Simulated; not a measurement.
# Local environments in graphene armchair nanoribbon, H-capped (96 atoms)

The cell holds 96 atoms: 80 C and 16 H. Its edges and angles: a = 17.043 Å, b = 22.958 Å, c = 10.000 Å, α = 90.0°, β = 90.0°, γ = 90.0°. It derives from C (graphene). Graphene (a = 2.46 Å), rectangular cell with x along the armchair direction; strip nominally 12.5 Å wide, 4 periods, edges capped with H, 10 Å of vacuum; not relaxed, displaced by a Gaussian of 0.02 Å. Regions: sheet, 80 atoms (80 C); hydrogen, 16 atoms (16 H). Vacuum lies along b and c. The structure repeats along a.

Method: Kohn-Sham DFT, PBE+D3(BJ), PAW (set soft_2), plane waves (cutoff 420 eV, Γ point, fermi-dirac smearing of 0.05 eV), at the geometry as built.

The whole cell was solved; only parts of it are printed.

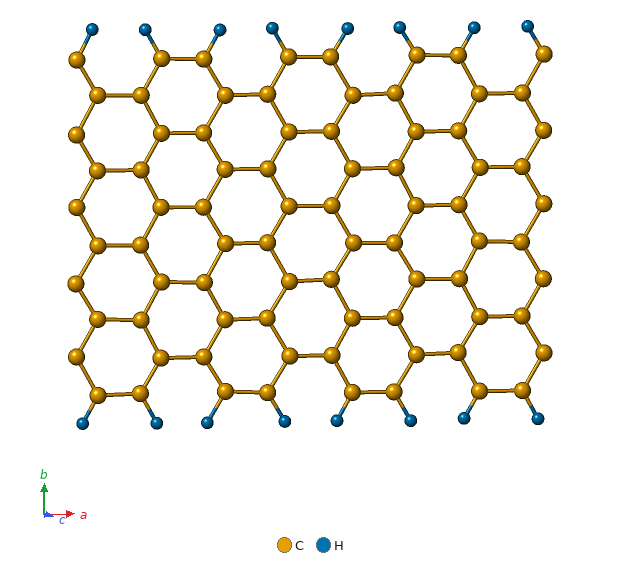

The whole cell (carbon orange, hydrogen blue).

Local excerpt of 23 atoms (numbers count through the whole input) about C22, which bears the longest force; x, y, z are measured from there.

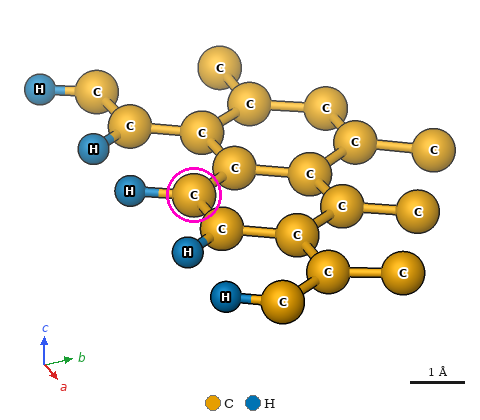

The atoms of the table, within 4.9 Å (arrows a, b, c point along x, y, z); some may hide others; the central atom is ringed.

```
atom      x      y      z  distance (Å)  bonds  intrinsic-atomic-orbital charge (e)     Fx     Fy  Fz (eV/Å)
 C22   0.00   0.00   0.00          0.00      3                                -0.14   1.17  -4.70       0.02
 H85  -0.60  -1.03  -0.01          1.19      1                                 0.14   1.62   2.10       0.04
 C21  -0.72   1.15  -0.03          1.35      3                                 0.00  -0.39   1.22      -0.01
 C23   1.41  -0.05   0.03          1.41      3                                -0.17  -0.48  -0.13      -0.10
 H86   1.98  -1.01   0.02          2.22      1                                 0.17  -0.98   0.61       0.06
 C26   0.00   2.36  -0.04          2.36      3                                 0.00  -0.70   1.04       0.49
  C4  -2.16   1.12  -0.02          2.43      3                                -0.01   1.12   2.90      -0.02
 C24   2.15   1.15   0.03          2.44      3                                 0.01  -1.93   0.73      -0.38
 H82  -2.30  -1.03   0.01          2.52      1                                 0.16  -0.71   1.05      -0.01
 C27   1.40   2.40  -0.01          2.78      3                                 0.00   1.99  -1.83       0.17
  C3  -2.84  -0.04   0.00          2.85      3                                -0.16  -2.78  -3.50       0.10
 C25  -0.71   3.60   0.01          3.67      3                                 0.00   0.05   1.43      -0.73
  C7  -2.82   2.38  -0.01          3.69      3                                 0.01  -1.66   0.22       0.03
 C41   3.57   1.16  -0.02          3.75      3                                -0.01  -0.52  -0.36       0.50
 H89   3.73  -1.00  -0.02          3.86      1                                 0.19  -0.31  -0.72      -0.10
 C28   2.14   3.61   0.01          4.19      3                                 0.00  -1.26   2.41      -0.43
  C8  -2.13   3.63  -0.01          4.21      3                                 0.00   1.27  -0.89       0.07
 C42   4.25  -0.07  -0.05          4.25      3                                -0.18   2.40   1.02       0.02
  C2  -4.26  -0.09   0.01          4.26      3                                -0.19   2.05   2.97      -0.23
 C46   4.24   2.38   0.05          4.86      3                                 0.00   0.93   1.43      -0.49
 C30   0.01   4.88  -0.05          4.88      3                                 0.00  -1.46  -1.08       0.22
 H81  -4.77  -1.02  -0.01          4.88      1                                 0.19  -0.37  -0.86       0.04
  C6  -4.27   2.42  -0.01          4.91      3                                 0.00   1.29  -2.16      -0.16
```

The column of bonds counts only the pairs C-C within 1.82 Å, C-H within 1.34 Å; other neighbours, such as metal atoms beside each other in a compound, aren't counted, and periodic images can show an atom twice.

The surroundings of C62, whose charge lies farthest from its element's mean, nearest first, numbered as they follow in the input and with coordinates relative to it.

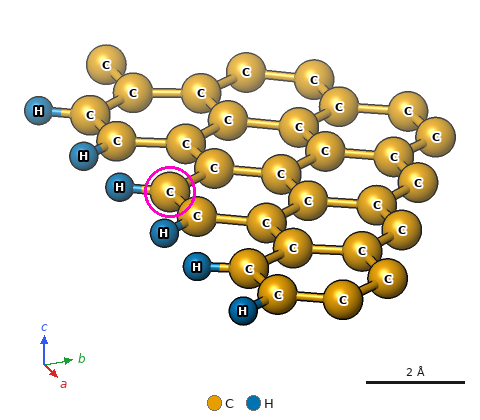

The atoms of the table, within 6.5 Å (arrows a, b, c point along x, y, z); some may hide others; the central atom is ringed.

```
atom      x      y      z  distance (Å)  bonds  intrinsic-atomic-orbital charge (e)     Fx     Fy  Fz (eV/Å)
 C62   0.00   0.00   0.00          0.00      3                                -0.19   3.33   3.42       0.38
 H93  -0.52  -0.89   0.03          1.03      1                                 0.19  -0.82  -1.76      -0.01
 C63   1.43   0.01   0.04          1.43      3                                -0.18  -2.72   0.83      -0.45
 C61  -0.72   1.28   0.03          1.47      3                                 0.00   1.70  -3.24      -0.37
 H94   1.95  -0.93   0.02          2.16      1                                 0.18   0.10  -0.39       0.07
 C44  -2.11   1.22   0.02          2.44      3                                 0.00  -2.11   0.60       0.01
 C66   0.01   2.46   0.01          2.46      3                                 0.00   0.12   1.46       0.35
 C64   2.16   1.24  -0.01          2.49      3                                 0.00  -1.50  -0.35       0.24
 H90  -2.30  -0.95   0.01          2.49      1                                 0.17  -0.49   0.42      -0.14
 C67   1.42   2.47   0.00          2.85      3                                 0.00   0.59  -1.14      -0.10
 C43  -2.85   0.00  -0.03          2.85      3                                -0.17  -0.46  -0.21       0.38
 C47  -2.84   2.46   0.06          3.75      3                                 0.00   0.58   0.22      -0.25
  C1   3.57   1.25   0.01          3.78      3                                 0.00   1.09  -1.72       0.19
 C65  -0.68   3.72   0.05          3.78      3                                 0.00  -1.49  -0.73      -0.62
 H81   3.77  -0.95   0.02          3.89      1                                 0.19  -0.37  -0.86       0.04
 C42  -4.25  -0.01  -0.02          4.25      3                                -0.18   2.40   1.02       0.02
 C68   2.13   3.69   0.00          4.26      3                                 0.00  -0.45   0.05       0.19
 C48  -2.10   3.72   0.01          4.27      3                                 0.00  -0.44  -1.60       0.44
  C2   4.28  -0.03   0.04          4.28      3                                -0.19   2.05   2.97      -0.23
 H89  -4.77  -0.93   0.02          4.86      1                                 0.19  -0.31  -0.72      -0.10
 C46  -4.27   2.45   0.08          4.92      3                                 0.00   0.93   1.43      -0.49
  C6   4.27   2.48   0.03          4.94      3                                 0.00   1.29  -2.16      -0.16
 C70  -0.01   4.95   0.01          4.95      3                                 0.00   1.00  -1.15       0.06
 C41  -4.93   1.23   0.01          5.08      3                                -0.01  -0.52  -0.36       0.50
  C5   3.54   3.66   0.03          5.09      3                                 0.00   0.57   2.63      -0.02
 C71   1.40   4.91   0.01          5.10      3                                 0.00   2.13   1.91       0.06
 C51  -2.84   4.92  -0.02          5.68      3                                 0.00   2.17   0.75       0.13
  C3   5.70   0.03   0.03          5.70      3                                -0.16  -2.78  -3.50       0.10
 C69  -0.69   6.16  -0.02          6.20      3                                 0.00  -1.07   0.42       0.21
 C45  -4.97   3.74   0.06          6.22      3                                 0.00   0.68  -2.64       0.16
  C7   5.73   2.45   0.02          6.23      3                                 0.01  -1.66   0.22       0.03
 H82   6.25  -0.96   0.04          6.32      1                                 0.16  -0.71   1.05      -0.01
 C24  -6.35   1.22   0.06          6.47      3                                 0.01  -1.93   0.73      -0.38
 C50  -4.21   4.93   0.02          6.48      3                                 0.00  -2.59   0.71      -0.14
 C52  -2.12   6.14  -0.02          6.49      3                                 0.00   0.35   0.80       0.16
  C4   6.39   1.19   0.02          6.50      3                                -0.01   1.12   2.90      -0.02
```

The column of bonds counts only the pairs C-C within 1.82 Å, C-H within 1.34 Å; other neighbours, such as metal atoms beside each other in a compound, aren't counted, and periodic images can show an atom twice.

Local excerpt of 38 atoms (numbers count through the whole input) about C79, picked at random; x, y, z are measured from there.

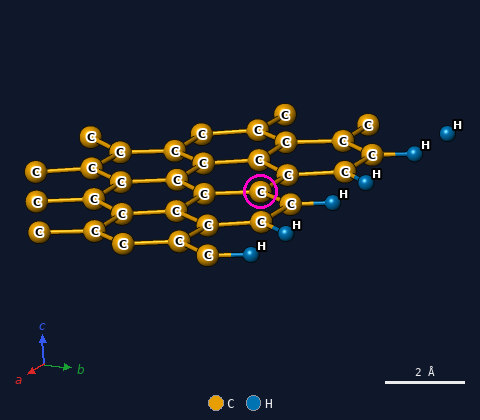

The atoms of the table, within 6.5 Å (arrows a, b, c point along x, y, z); some may hide others; the central atom is ringed.

```
atom      x      y      z  distance (Å)  bonds  intrinsic-atomic-orbital charge (e)     Fx     Fy  Fz (eV/Å)
 C79   0.00   0.00   0.00          0.00      3                                 0.00   0.64   1.31       0.29
 C76   0.71  -1.24   0.01          1.43      3                                 0.00   0.32   1.71      -0.14
 C78  -1.44  -0.02  -0.01          1.44      3                                 0.00  -0.03   1.86       0.30
 C80   0.72   1.27   0.05          1.46      3                                -0.19   1.67  -2.83      -0.46
 H96   0.17   2.20   0.04          2.20      1                                 0.18   0.08   0.45       0.06
 C75  -0.01  -2.43   0.02          2.43      3                                 0.00   0.55  -1.30       0.06
 C73  -2.13  -1.23   0.03          2.46      3                                 0.00  -0.08   0.27      -0.06
 C17   2.14   1.22   0.02          2.46      3                                -0.16  -2.69   2.79       0.03
 C13   2.13  -1.26   0.00          2.48      3                                 0.00  -0.19   3.18       0.03
 C77  -2.14   1.26   0.02          2.49      3                                -0.19  -1.46  -2.30      -0.04
 H95  -1.61   2.17   0.01          2.70      1                                 0.19   0.61   1.11      -0.02
 C74  -1.41  -2.45   0.01          2.82      3                                 0.00  -0.58  -0.10      -0.13
 C18   2.84   0.05   0.00          2.84      3                                 0.00   0.43  -2.77       0.17
 H83   2.66   2.22   0.00          3.47      1                                 0.16  -0.49  -1.14       0.10
 C72   0.71  -3.66   0.03          3.73      3                                 0.00  -0.73  -1.12      -0.18
 C14   2.83  -2.45   0.00          3.74      3                                 0.00   2.26   0.07       0.17
 C60  -3.53   1.28   0.04          3.75      3                                -0.18   0.59  -1.53      -0.26
 C56  -3.56  -1.24   0.05          3.77      3                                 0.00   1.26   3.33      -0.21
  C9   2.14  -3.64   0.03          4.23      3                                 0.00  -0.32  -2.65      -0.09
 C69  -2.12  -3.67  -0.03          4.24      3                                 0.00  -1.07   0.42       0.21
 C59  -4.25   0.03   0.03          4.25      3                                 0.00   0.95  -0.70       0.15
 C19   4.29   0.04   0.03          4.29      3                                 0.00  -1.33  -0.86      -0.19
 H92  -4.10   2.19   0.00          4.65      1                                 0.18   0.25   0.28       0.10
 C55  -4.22  -2.43   0.02          4.87      3                                 0.00  -2.83  -2.56      -0.43
 C71  -0.03  -4.92   0.00          4.92      3                                 0.00   2.13   1.91       0.06
 C15   4.30  -2.43   0.00          4.93      3                                 0.00  -2.74  -1.17       0.19
 H84   4.43   2.20  -0.01          4.95      1                                 0.18   0.47  -0.41       0.10
 C70  -1.44  -4.88   0.00          5.08      3                                 0.00   1.00  -1.15       0.06
 C16   4.97  -1.22   0.02          5.12      3                                 0.00   0.67   1.82      -0.23
 C52  -3.55  -3.69  -0.04          5.12      3                                 0.00   0.35   0.80       0.16
 C20   4.98   1.24   0.02          5.13      3                                -0.17   2.29   0.46      -0.21
 C58  -5.66  -0.03   0.01          5.66      3                                 0.00  -1.44   3.25       0.33
 C10   2.85  -4.92   0.02          5.68      3                                 0.01  -0.77   0.60      -0.18
 C12   4.95  -3.66   0.02          6.16      3                                 0.00   1.11  -0.53      -0.49
 C68   0.70  -6.14  -0.01          6.18      3                                 0.00  -0.45   0.05       0.19
 C54  -5.68  -2.45  -0.03          6.18      3                                 0.00   0.98   1.03       0.65
 H91  -5.84   2.18  -0.01          6.23      1                                 0.17  -0.46  -0.13       0.07
 C65  -2.11  -6.11   0.04          6.46      3                                 0.00  -1.49  -0.73      -0.62
```

The column of bonds counts only the pairs C-C within 1.82 Å, C-H within 1.34 Å; other neighbours, such as metal atoms beside each other in a compound, aren't counted, and periodic images can show an atom twice.

Length of the force by element:

```
element  coordination  atoms  mean length of the force (eV/Å)  spread  least  most
      C           all     80                             1.99    1.02  0.288  4.84
      H           all     16                            0.955   0.606   0.39  2.65
```

Intrinsic-atomic-orbital charges by element:

```
element  coordination  atoms  mean charge (e)  spread   least    most
      C           all     80           -0.035  0.0702  -0.194  0.0056
      H           all     16            0.175  0.0121   0.142   0.192
```

The main run has no spin polarisation, so any moments at edges, vacancies or dangling bonds can't form in it. Only the Γ point is sampled, in a cell whose periodic width is 17 Å.

Run time: 15 s on 8 threads of Intel Xeon 6975P-C (Granite Rapids), shared host (SCF and DOS, PBE+D3(BJ), HC5, 96 atoms, k-mesh 1×1×1, cutoff 420 eV).

[Logs are printed without paths, hosts, clocks, repeated set-up lines and the standing remarks that a program may print on its own settings, such as how far it seeks lower states.]

[Hosts, paths, dates, database ids (printed as entryN), source tags and the programs' standing remarks are cut or masked in the printed files.]
